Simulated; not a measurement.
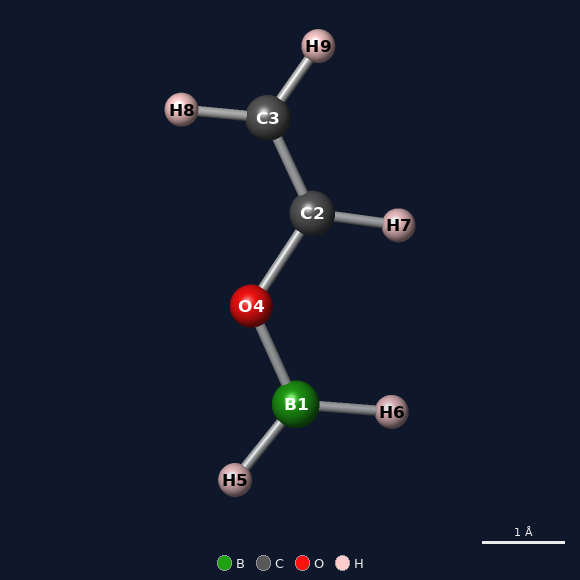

Orthographic view with a scale bar. Computed geometry: PBE0-D4/def2-TZVP optimisation. No frequency run is at hand to confirm it as a minimum.

Reconstruct the coordinates (Å) as seen: x to the right, y up, z towards the viewer, origin at the mean of the atomic positions.

```xyz
9
C2H5BO
B    0.01  -1.81  -0.25
C    0.22   0.54   0.04
C   -0.33   1.72   0.28
O   -0.53  -0.60   0.00
H   -0.73  -2.74  -0.26
H    1.19  -1.91  -0.44
H    1.28   0.39  -0.14
H   -1.39   1.82   0.46
H    0.29   2.60   0.31
```

Time and hardware: the PBE0-D4/def2-TZVP run behind this (9 atoms in its input) took 23 s of wall time on 2 threads of Arm Neoverse V1. The host was shared with other jobs. The program was a development build.
